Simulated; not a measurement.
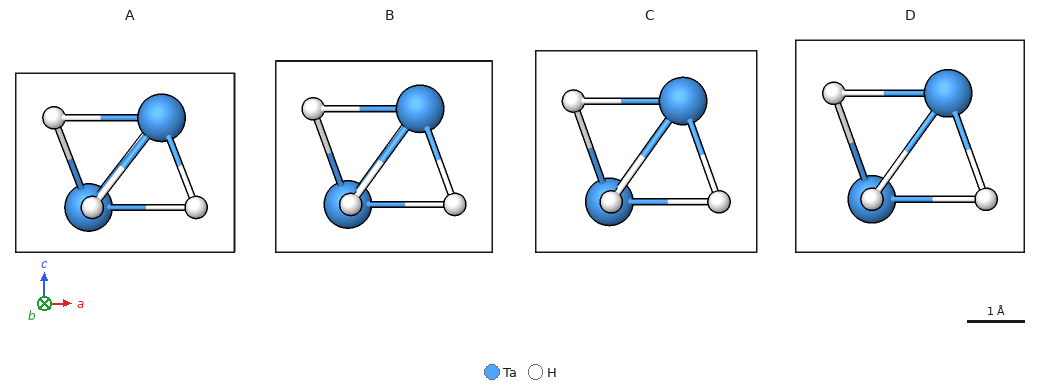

4 geometries from one relaxation of a crystal of TaH3 (built on the Ni3Sn (D0_19)_194 type) (coarse preliminary run), in shuffled order. The picture is a ball-and-stick view of the cell of the calculation, seen along the b axis.

Case: Ni3Sn (D0_19) type (P6_3/mmc, No. 194).

Computed with DFT PBE, scalar-relativistic, plane waves, PAW. (plane-wave cutoff 420 eV; k-point mesh 6 × 6 × 4; occupations gaussian; smearing width 0.1 eV; no spin polarisation; cell and atoms relaxed; force threshold 0.04 eV/Å; at most 70 steps)

### Put them in the order of the run, from the start to the converged end.

D, C, B, A. They are steps 0, 1, 2, 8, at +2.373 eV per cell of the calculation, +0.898 eV per cell of the calculation, +0.164 eV per cell of the calculation relative to the last. The largest moves relative to the cell, 0.064 Å, are those of H atoms. Ta stays in place. The volume changes by −22.6 %, with a = b 4.670 → 4.468 Å (−4.3 %), c 3.748 → 3.169 Å (−15.4 %). Some distances before and after: Ta–Ta 3.748 → 3.169 Å, H–Ta 2.307 → 2.002 Å, Ta–Ta 3.283 → 3.028 Å, H–Ta 2.335 → 2.235 Å. Among the angles between lasting bonds that change: Ta–H–Ta 108.7° → 104.6°, Ta–H–Ta 179.9° → 176.6°. The space group stays P6_3/mmc (No. 194). After 6 accepted moves (8 points after the start) the energy has fallen by 2.373 eV per cell of the calculation. Largest force component: 0.64 eV/Å at the start, 0.0016 eV/Å at the end. Pressure: −30.48 GPa at the start and −0.11 GPa at the end. The line search rejected the trial step at point 6 of the run. At 1 point the geometry stayed and the basis and grid were re-selected for the new cell (energy shift of 11.2 meV per cell of the calculation at most each time).

Limits of the set-up: the k-point mesh is coarse for a cell with partly filled bands.

Run time: the PBE cell relaxation behind this (8 atoms in its input) took 16 s of wall time on one thread of Arm Neoverse V2, with a peak memory of 0.34 GiB. Launch command: `dft run input.yaml --threads 1 --pin off --max-ram 2560MiB --backend cpu --events-out ev --progress --plain --runs-dir out`. The host was shared with other jobs. The program was a development build.
